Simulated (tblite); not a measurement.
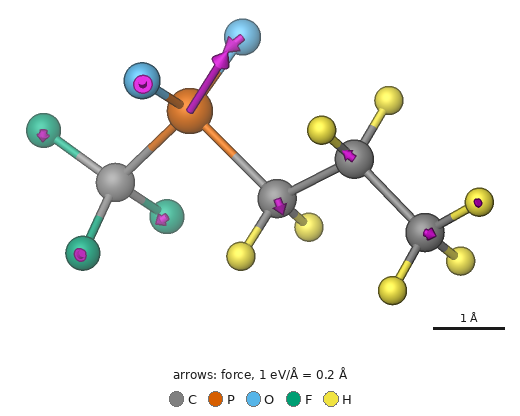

Starting geometry of C4H7F3O2P (charge −1) with the computed forces as purple arrows. Style: ball-and-stick. Shown at a tilt.

The calculation used tblite 0.8.0, GFN2-xTB geometry optimisation, gas phase. 

**Is this structure relaxed? If not, where do the atoms go?**

It isn't relaxed: the largest force vector, on the P atom, is 6.22 eV/Å. The final displacements follow the starting forces only in part (cosine between the two patterns 0.51). The atom that moves furthest after the best rigid fit is an F atom (0.18 Å). By element the largest moves are F 0.18 Å, P 0.15 Å, C 0.09 Å, H 0.08 Å, O 0.03 Å. Near-neighbour distances that change, for instance: C–P 1.790 → 1.919 Å, O–P 1.531 → 1.481 Å, C–P 1.829 → 1.861 Å, C–C 1.503 → 1.524 Å. Among the angles between lasting bonds that change: C–C–P 113.3° → 105.4°, P–C–F 108.2° → 114.9°, O–P–C 112.7° → 106.6°. Over 46 geometry steps the energy falls by 15.6 kcal/mol.
